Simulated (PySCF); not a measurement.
Run report: SiH3F, single-point calculation

The run: single-point calculation of SiH3F, multiplicity 3. Method and program: CCSDT/STO-3G, UHF (PySCF 2.14.0).

The run did not end well. The geometry is that of the parent species in another charge or spin state. The geometry comes from this level: PBE0-D4/def2-TZVP.

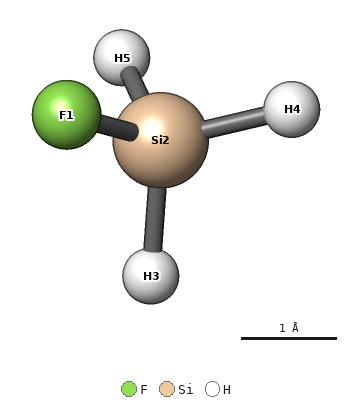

Figure 1. The structure (ball-and-stick view, seen at a tilt; atoms are numbered from 1 in the order of the input). Bond lengths as drawn: F–Si 1.60 Å and H–Si 1.48 Å.

Input (calc.py)
```python
from pyscf import gto, cc

mol = gto.M(
    atom='''
F   -1.274600   0.162800   0.858000
Si   0.043300  -0.019300  -0.030700
H   -0.367800  -0.192600  -1.443700
H    0.768600  -1.217900   0.451600
H    0.880500   1.193400   0.123400
''',
    basis='sto-3g',
    spin=2,
    max_memory=1860,
    verbose=3,
)

calc0 = mol.UHF()
calc0.conv_tol = 1e-10
calc0.kernel()
if not calc0.converged:
    calc0 = calc0.newton().run(calc0.mo_coeff, calc0.mo_occ)

mycc = cc.CCSDT(calc0, frozen=6)
mycc.kernel()
etot = mycc.e_tot
print('E(%s) = %.9f' % ('CCSDT', etot))
```

Run as:
```bash
OMP_NUM_THREADS=1 python calc.py
```

What the program printed
```
WARN: HOMO 0.283843228919949 >= LUMO -0.376679934661031

WARN: HOMO 0.189725424149708 >= LUMO 0.00434830380209839

WARN: HOMO 0.113375214303593 >= LUMO 0.00665660109898181

converged SCF energy = -385.018797428034  <S^2> = 2.001639  2S+1 = 3.0010925
_make_eris_incore_UCCSDT

WARN: A large `blksize_v_aaa` is being used, which may cause large memory consumption
      for storing contraction intermediates. If memory is sufficient, consider using
      `pyscf.cc.uccsdt_highm.UCCSDT` instead.

WARN: A large `blksize_v_aab` is being used, which may cause large memory consumption
      for storing contraction intermediates. If memory is sufficient, consider using
      `pyscf.cc.uccsdt_highm.UCCSDT` instead.

UCCSDT not converged
E(UCCSDT) = -385.0803767176628   E_corr = -0.06157928962884054
E_corr(same-spin) = -0.00280067379090023
E_corr(oppo-spin) = -0.0587786158379403
E(CCSDT) = -385.080376718
```

Outcome

| quantity | value |
| --- | --- |
| outcome | not converged |
| total energy | −385.080377 hartree |
| SCF energy | −385.018797 hartree |
| correlation energy | −0.061579 hartree |
| basis functions | 17 |
| T1 diagnostic | 0.018 |
| ⟨S²⟩ | 2.002 |
| hardware | 1 thread of Arm Neoverse N1, 24 GiB of memory available, shared host |
| wall time | 4.2 s |
| peak memory | 0.12 GiB |

What went wrong

The run did not converge. Its last values are not results.
